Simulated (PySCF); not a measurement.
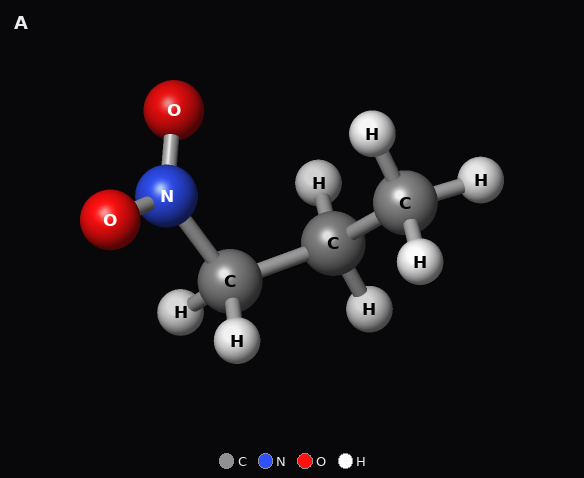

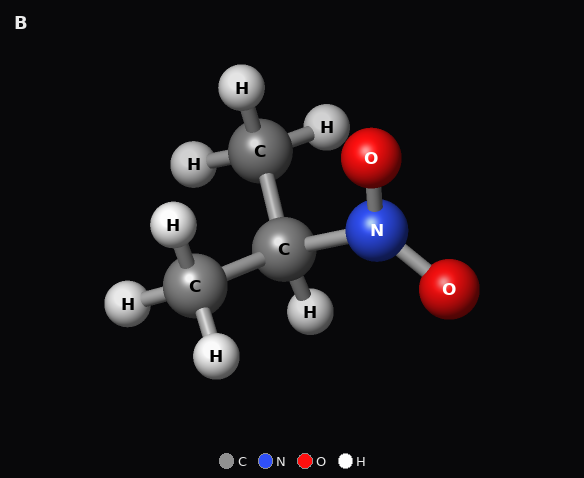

2 stationary structures of one formula. Geometries: PBE0-D3(BJ)/def2-SVP. Electronic energies: PBE0-D3(BJ)/def2-SVP (PySCF 2.14.0), without zero-point energy. No frequency run is at hand to confirm each as a minimum. Each is one conformer, not always the lowest.

> Are they conformers, stereoisomers or constitutional isomers?

They are constitutional isomers of C3H7NO2: A `CCC[N+](=O)[O-]`, B `CC(C)[N+](=O)[O-]`.

> Rank them by energy, lowest first.

B is lowest; A lies 2.4 kcal/mol above it.

Run times: of two timed runs behind this (PBE0-D3(BJ)/def2-SVP geometry optimisation), the shorter took 49 s of wall time and the longer 71 s, on one thread of AMD EPYC 7B13 or Arm Neoverse V1. Shared hosts.
